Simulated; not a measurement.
# Where in k electrons pass: Ir(110) / three layers of Au(110) / Ir(110)

Electrons pass Ir(110) / three layers of Au(110) / Ir(110) along the stacking direction (PBEsol). Each point is one wave vector in the plane, which is kept on the way through; one spin is counted, at 0.01 eV from the Fermi level. The mesh has 26 × 20 points. All parts share one lattice in the plane, so those that would have another are stretched or squeezed there. The atoms stand where they were built, without relaxation. Spin–orbit coupling is left out.

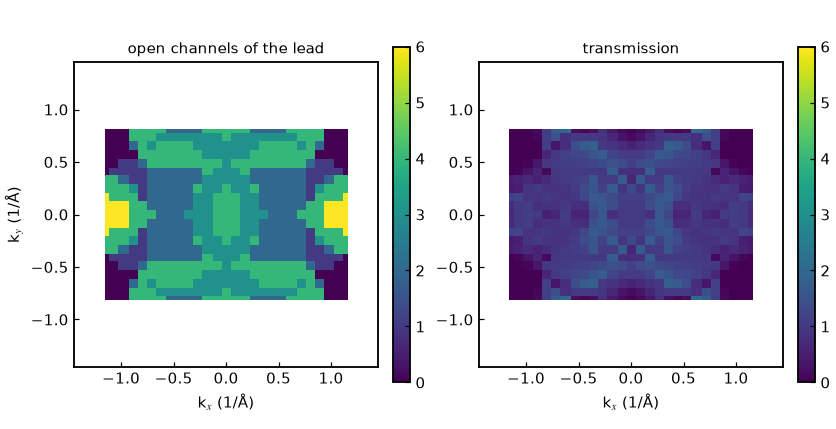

Averaged over the zone the lead offers 2.75 channels a cell and 0.89 passes, 32 %. Over 9 % of the zone the lead has no channel at this energy, so nothing can pass there.

Unless a measurement is named, the values are calculated.

Run time: 12 min on 4 threads of Intel Xeon Platinum 8259CL at 2.50GHz (Skylake/Cascade Lake), shared host (SCF and transmission, PBEsol, Ir13Au3, 16 atoms, k-mesh 14×10×2, cutoff 420 eV).
